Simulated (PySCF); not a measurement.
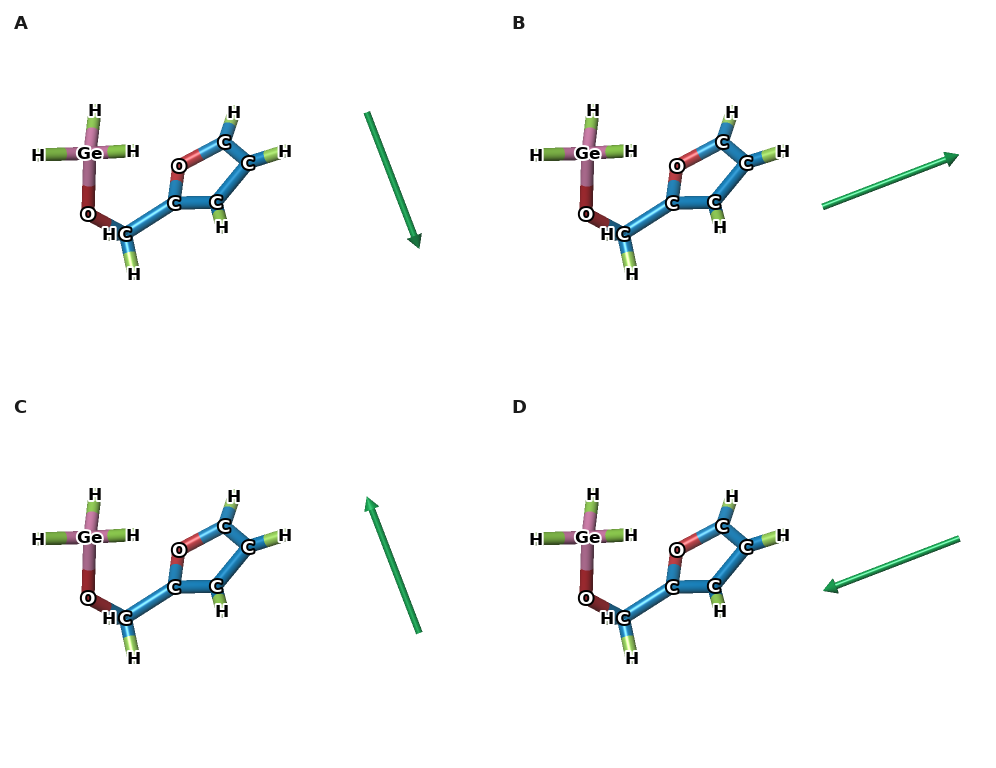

The same molecule four times, each with an arrow. Geometry: an image of a reaction path computed with GFN2-xTB, not a minimum. Method: PBE0/pcSseg-1, gas phase (PySCF 2.14.0).

Which arrow points along the dipole moment, from the negative to the positive end?

B. The dipole moment is 1.83 D.

Cost: the PBE0/pcSseg-1 NMR shielding run behind this (16 atoms in its input) took 31 s on one thread of Intel Xeon Platinum 8375C, with a peak memory of 1 GiB. The host was shared with other jobs, which can slow a run.
